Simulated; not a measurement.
# Electroresistance of NbB2/AlN/Mg

Both polarities of the barrier in NbB2/AlN/Mg, relaxed and compared. The lower electrode is NbB2 AlB2(0001), the upper one Mg hcp(0001); the barrier is AlN zinc blende(111) (whole bilayers). In the first transport cell, after relaxation, the nearest pair of electrode and barrier is B–N at 1.58 Å, along the normal, at the lower face and Mg–Al at 3.15 Å, at a slant, at the upper one. All share a net of side 3.11 Å, which strains the lower electrode by +0.0 %, the upper one by -2.5 % and the barrier by +0.0 %, against typed lattice constants near PBE's. The first steps treat the bulk electrodes alone.

Calculated with an electronic-structure code; PBE DFT, plane waves, PAW files, in the first sound run; inputs show where later runs differ.

**1. Set-up**

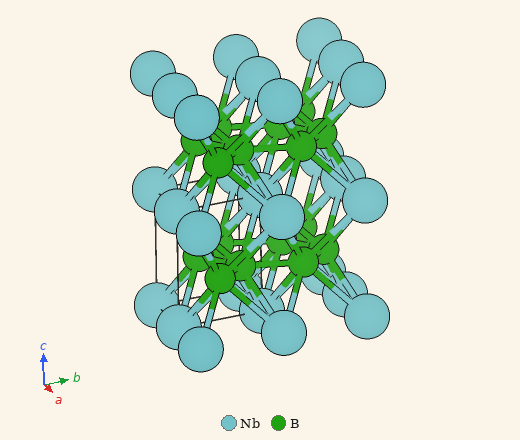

The starting structure, seen slightly off an axis (niobium teal, boron green). 2×2×2 cells are drawn. Some periodic images of atoms are drawn too.

**2. The strained electrode, 3 atoms, electrode NbB2 AlB2(0001)**

The electrode is held to the junction's net and relaxed along the normal; its spacing is used for the ideal lead layers.

input.yaml

```yaml
crystal:
  lattice:
    - [3.11, 0.0, 0.0]
    - [-1.555, 2.6933390058, 0.0]
    - [0.0, 0.0, 3.32]
  atoms:
    - { symbol: Nb, position: [0.0, 0.0, 0.0] }
    - { symbol: B, position: [0.3333333333, 0.6666666667, 0.5] }
    - { symbol: B, position: [0.6666666667, 0.3333333333, 0.5] }
kpoints:
  mp_grid: { grid: [12, 12, 9] }
scf:
  occupations: { method: fermi_dirac, width: 0.1 }
  max_iter: 150
hamiltonian:
  xc: pbe
relax:
  f_tol: 0.01
  max_steps: 40
  cell: { fix: [a, b, angles] }
```

On the command line:

```
$ dft run input.yaml --threads 4 --pin off --max-ram 12288MiB --backend cpu --events-out ev --progress --plain --runs-dir out
```

Numbers of over 12 decimals in the logs are rounded to 6 here.

Log:

```text
Engine: dft, x86_64-unknown-linux-gnu
Pseudopotentials: kind: paw
Pseudopotential: Nb, paw, valence charge 13, recommended cutoff 420 eV (normal), Nb.paw
Pseudopotential: B, paw, valence charge 3, recommended cutoff 420 eV (normal), B.paw
Functional definition: PBE
  parameter kappa = 0.804
  parameter beta = 0.066725
  exchange = pbe_x(kappa = kappa, mu = beta*pi^2/3)
  correlation = pbe_c(beta = beta)
Crystal: 3 atoms, lattice volume = 27.809 Å³
Basis set: ecut = 420 eV, 551 PW (Γ), exchange–correlation on 48×48×48 points (8 copies of the dense FFT grid, shifted against one another)
Bands: 14, of which v1, the nominal top of the filled ones, is band 10 counted from 1 (9 counted from 0)
Symmetry: 24 space group operations
Space group: P6/mmm (ITA 191), of the structure as read, at distance tolerance 3.0e-5 Å
k-points: 95 of 1296
Non-local potential: Nb, projectors of the file, l = 0: 3, l = 1: 2, l = 2: 2, l = 3: 1
Non-local potential: B, projectors of the file, l = 0: 2, l = 1: 2, l = 2: 1
PAW form: soft (Blöchl's): semilocal exchange-correlation on the pseudo side does not see the compensation charge
PAW one-centre angular grid: Nb, 590 points (default); XC on 64 Gauss nodes
PAW one-centre angular grid: B, 110 points (default); XC on 64 Gauss nodes
Initial density: superposition of atomic densities (neutral atoms: chi_scale 0, normalization atom), corrected by the library's trained network
Initial wavefunctions: pseudopotential atomic-orbital guess
Functional: x = pbe(κ = 0.804, μ = 0.219515), c = pbe(β = 0.066725)
SCF iter   1: F=—  HF=-4866.324179 eV  |F-HF|=—  |Δ(HF+E_count)|=         —  Δρ=1.37e-3  dr2=2.77e-4  ethr=1.77e-3  ⟨swp⟩=5.2  Hψ=7071  notcnv=0
preconditioner: auto → none  [metal: Δε(μ)=0.024 eV  Ē_g=9.309 eV  σ=0.100 eV  W_gap=0.06  n_scr=8 (ndim 8)  ℏωp=23.4 eV  f_vac=0.000  D(μ)=1.06/eV (n_scr^D=8)  sad-step TF]
SCF iter   2: F=—  HF=-4866.323962 eV  |F-HF|=—  |Δ(HF+E_count)|=   2.17e-4  Δρ=7.97e-4  dr2=1.23e-4  ethr=1.46e-6  ⟨swp⟩=2.0  Hψ=2465  notcnv=0
SCF iter   3: F=—  HF=-4866.323971 eV  |F-HF|=—  |Δ(HF+E_count)|=   9.35e-6  Δρ=2.72e-4  dr2=1.28e-5  ethr=6.45e-7  ⟨swp⟩=2.0  Hψ=2147  notcnv=0
SCF iter   4: F=—  HF=-4866.323967 eV  |F-HF|=—  |Δ(HF+E_count)|=   4.15e-6  Δρ=8.94e-5  dr2=1.05e-6  ethr=6.71e-8  ⟨swp⟩=2.1  Hψ=2140  notcnv=0
SCF iter   5: F=—  HF=-4866.323967 eV  |F-HF|=—  |Δ(HF+E_count)|=   3.59e-7  Δρ=2.74e-5  dr2=1.24e-7  ethr=5.53e-9  ⟨swp⟩=2.0  Hψ=2240  notcnv=0
SCF iter   6: F=-4866.323967 eV  HF=-4866.323967 eV  |F-HF|=6.18e-9  |Δ(HF+E_count)|=   5.33e-8  Δρ=8.08e-6  dr2=8.79e-9  ethr=5.26e-10  ⟨swp⟩=4.0  Hψ=3893  notcnv=0
SCF 1 converged in 6 iterations: F = -4866.323967 eV  dr2 = 8.79e-9
  greatest PAW one-centre occupation: 0.998 electrons in one spin orbital (limit 2), on the Nb atom at site 0 (counted from 0), in its partial waves of l = 0
relax step   1: F+E_penalty+E_count = -4866.32396687 eV  Δ(F+E_penalty+E_count) = +0.000e0 eV  max|allowed force component| = 4.564e-16 eV/Å  Δτ_max = 0.0000 Å  P = +0.435 GPa  Ω = 27.809 Å³  fix = [a, b, alpha, beta, gamma]  reactions: a +0.001, b +0.001 GPa  (6 SCF iters, dr2 threshold 1.00e-7 eV, accepted)
Crystal: 3 atoms, lattice volume = 27.918 Å³
Initial density: handed on by an earlier stage of this run
Initial wavefunctions: those handed on with the density
iter 1 solved again at ethr=9.75e-7 eV; its pass at ethr=3.10e-3 eV (dr2=1.85e-4 eV) is discarded
SCF iter   1: F=—  HF=-4866.324181 eV  |F-HF|=—  |Δ(HF+E_count)|=         —  Δρ=6.07e-4  dr2=1.97e-4  ethr=9.75e-7  ⟨swp⟩=2.0  Hψ=8211  notcnv=0
preconditioner: auto → none  [metal: Δε(μ)=0.027 eV  Ē_g=9.274 eV  σ=0.100 eV  W_gap=0.07  n_scr=8 (ndim 8)  ℏωp=23.3 eV  f_vac=0.000  D(μ)=1.06/eV (n_scr^D=8)]
SCF iter   2: F=—  HF=-4866.324136 eV  |F-HF|=—  |Δ(HF+E_count)|=   4.55e-5  Δρ=2.38e-4  dr2=2.21e-5  ethr=9.75e-7  ⟨swp⟩=2.2  Hψ=1669  notcnv=0
SCF iter   3: F=—  HF=-4866.324130 eV  |F-HF|=—  |Δ(HF+E_count)|=   5.26e-6  Δρ=5.62e-5  dr2=7.38e-7  ethr=1.17e-7  ⟨swp⟩=2.1  Hψ=1594  notcnv=0
iter 4 did not close the SCF: its close was put off for the readings that it lacked (scf_convergence_deferred on its scf_iter line)
SCF iter   4: F=-4866.324130 eV  HF=-4866.324130 eV  |F-HF|=9.42e-10  |Δ(HF+E_count)|=   9.72e-8  Δρ=9.53e-6  dr2=1.16e-8  ethr=3.88e-9  ⟨swp⟩=2.2  Hψ=1816  notcnv=0
iter 5 did not close the SCF: its close was put off for the readings that it lacked (scf_convergence_deferred on its scf_iter line)
SCF iter   5: F=-4866.324130 eV  HF=-4866.324130 eV  |F-HF|=7.00e-11  |Δ(HF+E_count)|=   2.34e-9  Δρ=1.39e-6  dr2=2.87e-10  ethr=6.08e-11  ⟨swp⟩=2.3  Hψ=2165  notcnv=0
SCF iter   6: F=-4866.324130 eV  HF=-4866.324130 eV  |F-HF|=1.82e-12  |Δ(HF+E_count)|=  5.09e-11  Δρ=1.75e-7  dr2=5.86e-12  ethr=1.51e-12  ⟨swp⟩=1.0  Hψ=3681  notcnv=0
SCF 2 converged in 6 iterations: F = -4866.324130 eV  dr2 = 5.86e-12
relax step   2: F+E_penalty+E_count = -4866.32413019 eV  Δ(F+E_penalty+E_count) = -1.633e-4 eV  max|allowed force component| = 1.419e-16 eV/Å  Δτ_max = 0.0000 Å  P = -0.617 GPa  Ω = 27.918 Å³  energy of the carried Pulay correction = -1.349e-4 eV  fix = [a, b, alpha, beta, gamma]  reactions: a -0.717, b -0.717 GPa  (6 SCF iters, dr2 threshold 3.00e-7 eV, accepted)
Crystal: 3 atoms, lattice volume = 27.891 Å³
iter 1 solved again at ethr=5.80e-8 eV; its pass at ethr=3.10e-3 eV (dr2=1.10e-5 eV) is discarded
SCF iter   1: F=—  HF=-4866.324200 eV  |F-HF|=—  |Δ(HF+E_count)|=         —  Δρ=1.47e-4  dr2=1.15e-5  ethr=5.80e-8  ⟨swp⟩=2.0  Hψ=8103  notcnv=0
preconditioner: auto → none  [metal: Δε(μ)=0.025 eV  Ē_g=9.286 eV  σ=0.100 eV  W_gap=0.06  n_scr=8 (ndim 8)  ℏωp=23.3 eV  f_vac=0.000  D(μ)=1.06/eV (n_scr^D=8)]
SCF iter   2: F=—  HF=-4866.324197 eV  |F-HF|=—  |Δ(HF+E_count)|=   2.52e-6  Δρ=5.77e-5  dr2=1.29e-6  ethr=5.80e-8  ⟨swp⟩=2.2  Hψ=1659  notcnv=0
iter 3 did not close the SCF: its close was put off for the readings that it lacked (scf_convergence_deferred on its scf_iter line)
SCF iter   3: F=-4866.324197 eV  HF=-4866.324197 eV  |F-HF|=2.17e-8  |Δ(HF+E_count)|=   3.10e-7  Δρ=1.36e-5  dr2=4.36e-8  ethr=6.80e-9  ⟨swp⟩=2.1  Hψ=1592  notcnv=0
iter 4 did not close the SCF: its close was put off for the readings that it lacked (scf_convergence_deferred on its scf_iter line)
SCF iter   4: F=-4866.324197 eV  HF=-4866.324197 eV  |F-HF|=5.28e-11  |Δ(HF+E_count)|=   6.05e-9  Δρ=2.30e-6  dr2=6.70e-10  ethr=2.30e-10  ⟨swp⟩=2.2  Hψ=1811  notcnv=0
iter 5 did not close the SCF: its close was put off for the readings that it lacked (scf_convergence_deferred on its scf_iter line)
SCF iter   5: F=-4866.324197 eV  HF=-4866.324197 eV  |F-HF|=6.37e-12  |Δ(HF+E_count)|=  1.44e-10  Δρ=3.36e-7  dr2=1.69e-11  ethr=3.53e-12  ⟨swp⟩=2.3  Hψ=2182  notcnv=0
SCF iter   6: F=-4866.324197 eV  HF=-4866.324197 eV  |F-HF|=9.09e-13  |Δ(HF+E_count)|=    0.00e0  Δρ=4.22e-8  dr2=3.62e-13  ethr=1.00e-12  ⟨swp⟩=1.0  Hψ=3040  notcnv=0
SCF 3 converged in 6 iterations: F = -4866.324197 eV  dr2 = 3.62e-13
relax step   3: F+E_penalty+E_count = -4866.32419712 eV  Δ(F+E_penalty+E_count) = -6.693e-5 eV  max|allowed force component| = 1.234e-17 eV/Å  Δτ_max = 0.0000 Å  P = -0.365 GPa  Ω = 27.891 Å³  energy of the carried Pulay correction = -1.023e-4 eV  fix = [a, b, alpha, beta, gamma]  reactions: a -0.545, b -0.545 GPa  (6 SCF iters, dr2 threshold 3.00e-7 eV, accepted)
Initial wavefunctions: pseudopotential atomic-orbital guess (no wavefunctions were taken with the density)
iter 1 solved again at ethr=2.17e-8 eV; its pass at ethr=3.10e-3 eV (dr2=4.12e-6 eV) is discarded
SCF iter   1: F=—  HF=-4866.324307 eV  |F-HF|=—  |Δ(HF+E_count)|=         —  Δρ=1.77e-5  dr2=4.20e-9  ethr=2.17e-8  ⟨swp⟩=3.0  Hψ=10652  notcnv=0
preconditioner: auto → none  [metal: Δε(μ)=0.026 eV  Ē_g=9.285 eV  σ=0.100 eV  W_gap=0.06  n_scr=8 (ndim 8)  ℏωp=23.3 eV  f_vac=0.000  D(μ)=1.06/eV (n_scr^D=8)]
SCF iter   2: F=—  HF=-4866.324308 eV  |F-HF|=—  |Δ(HF+E_count)|=   4.29e-7  Δρ=8.91e-6  dr2=1.04e-9  ethr=2.21e-11  ⟨swp⟩=2.1  Hψ=2206  notcnv=0
iter 3 did not close the SCF: its close was put off for the readings that it lacked (scf_convergence_deferred on its scf_iter line)
SCF iter   3: F=-4866.324308 eV  HF=-4866.324308 eV  |F-HF|=9.09e-12  |Δ(HF+E_count)|=   2.89e-8  Δρ=3.22e-7  dr2=2.43e-11  ethr=5.47e-12  ⟨swp⟩=2.0  Hψ=1871  notcnv=0
iter 4 did not close the SCF: its close was put off for the readings that it lacked (scf_convergence_deferred on its scf_iter line)
SCF iter   4: F=-4866.324308 eV  HF=-4866.324308 eV  |F-HF|=0.00e0  |Δ(HF+E_count)|=  1.82e-12  Δρ=6.37e-8  dr2=6.01e-13  ethr=1.00e-12  ⟨swp⟩=1.0  Hψ=1330  notcnv=0
iter 5 did not close the SCF: its close was put off for the readings that it lacked (scf_convergence_deferred on its scf_iter line)
SCF iter   5: F=-4866.324308 eV  HF=-4866.324308 eV  |F-HF|=9.09e-13  |Δ(HF+E_count)|=    0.00e0  Δρ=2.56e-8  dr2=3.82e-14  ethr=1.00e-12  ⟨swp⟩=1.0  Hψ=1330  notcnv=0
iter 6 did not close the SCF: its close was put off for the readings that it lacked (scf_convergence_deferred on its scf_iter line)
SCF iter   6: F=-4866.324308 eV  HF=-4866.324308 eV  |F-HF|=9.09e-13  |Δ(HF+E_count)|=    0.00e0  Δρ=8.03e-9  dr2=5.66e-15  ethr=1.00e-12  ⟨swp⟩=1.0  Hψ=1330  notcnv=0
SCF iter   7: F=-4866.324308 eV  HF=-4866.324308 eV  |F-HF|=0.00e0  |Δ(HF+E_count)|=    0.00e0  Δρ=1.91e-9  dr2=3.15e-16  ethr=1.00e-12  ⟨swp⟩=2.0  Hψ=3813  notcnv=0
SCF 4 converged in 7 iterations: F = -4866.324308 eV  dr2 = 3.15e-16
relax step   4: F+E_penalty+E_count = -4866.32430767 eV  Δ(F+E_penalty+E_count) = -1.105e-4 eV  max|allowed force component| = 3.701e-17 eV/Å  Δτ_max = 0.0000 Å  P = -0.360 GPa  Ω = 27.891 Å³  fix = [a, b, alpha, beta, gamma]  reactions: a -0.542, b -0.542 GPa  stress off target by 5.64e-3 GPa on what of the cell is left free  SCF on the basis re-selected at this cell (its energy is not comparable with the rows above)  (7 SCF iters)
basis re-selected at this cell: Δ(F+E_penalty+E_count) = -1.105e-4 eV, ΔP = +0.005 GPa vs the last step (what re-selecting the basis moved, of the pressure what is left beyond the Pulay correction that the steps carried, after the strain that the cell walked since its last selection, with what the two solves' SCF thresholds leave and, on support functions, any second-order correction that the steps lacked; it is no m [...]
SCF converged after 7 iterations
Free energy (F): -4866.324308 eV
Harris-Foulkes:  -4866.324308 eV  (|F-HF|=0.00e0)
Internal energy: -4866.290566 eV  (E = F + TS)
E sigma→0 (E₀):  -4866.307437 eV
Entropy (-TS):   -0.033742 eV (-11.247 meV/atom)
Fermi energy:    18.310920 eV
--- Per-component energies (eV) ---
  E_band       = -21.804333
  E_kinetic    = 496.840556
  E_local      = -712.526110  (includes V_loc(G=0)·N_el)
  E_nonlocal   = 140.497190
  E_hartree    = 229.288944
  E_xc         = -242.436182
  E_vxc        = -292.846198  (∫ρ·V_xc dr)
  E_paw        = -3230.285917  (= ΣΔE_a)
  E_vpaw       = -112.347661  (= ΣTr[D̂ρ^β])
  E_aug_tail   = 0.000003  (compensation charges beyond the density's cutoff)
  E_ewald      = -1547.669049
  E_smearing   = -0.033742  (= −TS)
  E_closure    = 0.000000  (closes the sum)
  Σ components = -4866.324308   (vs F -4866.324308, Δ=0.00e0)
--- Forces (eV/Å), atoms counted from 1 ---
  atom   1  Nb     0.00000000    -0.00000000     0.00000000
  atom   2  B      0.00000000     0.00000000     0.00000000
  atom   3  B      0.00000000     0.00000000     0.00000000
  max |Σ_I F_I| component: 5.55e-17 eV/Å
--- Stress (GPa, compression-positive) ---
       -0.542258       0.000000       0.000000
       -0.000000      -0.542258       0.000000
        0.000000       0.000000       0.005635
  P = ⅓ Tr σ = -0.3596 GPa (-3.596 kbar)
--- Relaxed structure (3 steps of the walk, 3 accepted, 1 SCFs on fresh bases) ---
  F+E_penalty+E_count = -4866.32430767 eV   max|allowed force component| = 3.701e-17 eV/Å   (the final SCF, on the basis selected at the relaxed cell)
  cell:  # Å, volume = 27.8915 Å³
    - [3.110000, 0, 0.0]
    - [-1.555000, 2.693339, 0.0]
    - [0.0, 0.0, 3.329814]
  atoms:
    - { symbol: Nb, position: [0, 0, 0.0] }
    - { symbol: B, position: [0.333333, 0.666667, 0.500000] }
    - { symbol: B, position: [0.666667, 0.333333, 0.500000] }
```

Elapsed: 2.2 s, on 4 threads of Intel Xeon Platinum 8223CL at 3.00GHz (Skylake/Cascade Lake), shared host; peak memory 0.39 GiB; 7.1 s of CPU time.

The steps of the relaxation:

```
step  energy less that of the first step (eV)  largest force component (eV/Å)  pressure (GPa)  volume (Å³)
   1                                   0.0000                          0.0000            0.43        27.81
   2                                  -0.0002                          0.0000           -0.62        27.92
   3                                  -0.0002                          0.0000           -0.36        27.89
  4*                                  -0.0003                          0.0000           -0.36        27.89
```

Relaxation steps marked * repeat the geometry before them on a plane-wave basis chosen anew for their cell, so energy and pressure can jump there.

The run keeps the 24 symmetry operations that it works with, so distortions that break them were not tested.

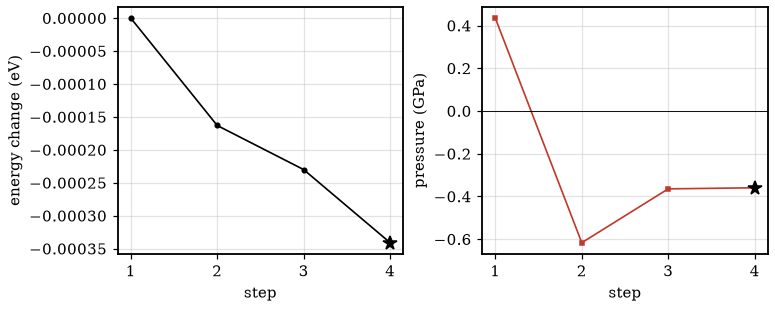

Energy and pressure along the relaxation. Stars mark steps on a basis chosen anew.

```
conventional cell, symmetrised  before  after  change
                         a (Å)   3.110  3.110  +0.0 %
                         b (Å)   3.110  3.110  +0.0 %
                         c (Å)   3.320  3.330  +0.3 %
              volume (Å³/atom)    9.27   9.30  +0.3 %
```

Final coordinates:

```
Nb B
1.0
     3.11000    0.00000    0.00000
    -1.55500    2.69334    0.00000
     0.00000    0.00000    3.32981
Nb B
1 2
Cartesian
  0.0000 0.0000 0.0000
  0.0000 1.7956 1.6649
  1.5550 0.8978 1.6649
```

Numbers from this step:

* free energy: -4866.3243 eV
* Fermi energy: 18.31 eV
* pressure: -0.3596 GPa

The cell grew by 0.3 % in volume.

(Continued in part 2 of 7.)

[Logs are printed without paths, hosts, clocks, repeated set-up lines and the standing remarks that a program may print on its own settings, such as how far it seeks lower states.]

[Hosts, paths, dates, database ids (printed as entryN), source tags and the programs' standing remarks are cut or masked in the printed files.]
